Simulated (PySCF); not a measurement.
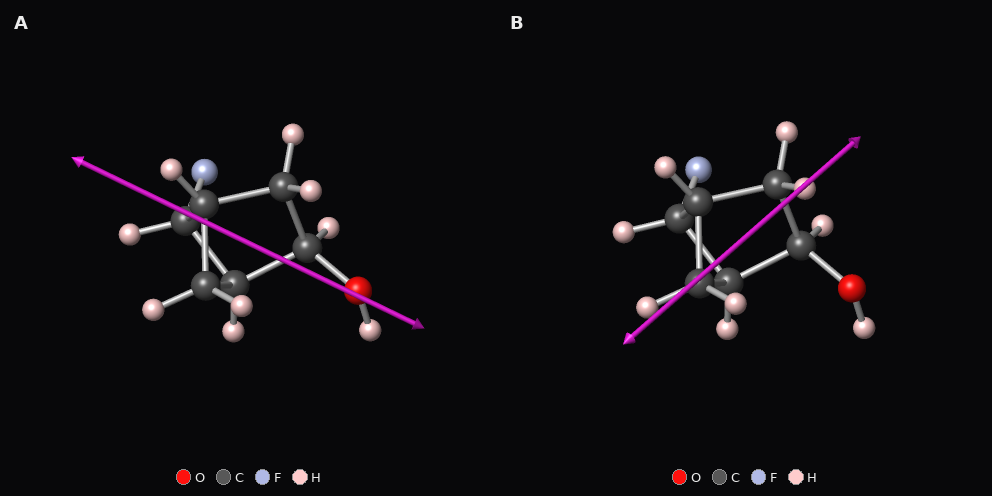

The double arrows show the directions of two transition dipoles from the ground state (lengths mean nothing). The geometry was computed by an optimisation with GFN2-xTB. No frequency run is at hand to confirm it as a minimum. Properties computed with TDDFT ωB97X-D/def2-SVPD, vertical, gas phase, core orbitals frozen in the response (PySCF 2.14.0).

### One belongs to singlet state 3 and one to singlet state 6. Which is which?

A: state 6, 9.05 eV (137 nm), oscillator strength 0.023, of mixed character, with the largest part HOMO → LUMO+3 (weight 0.40).
B: state 3, 8.67 eV (143 nm), oscillator strength 0.018, of mixed character, with the largest part HOMO → LUMO+2 (weight 0.34).

The TDDFT wB97X-D/def2-SVPD run behind this (17 atoms in its input) took 1.7 min (wall time) on one thread of Arm Neoverse N1, with a peak memory of 1 GiB. The host was shared, so the time is rough.
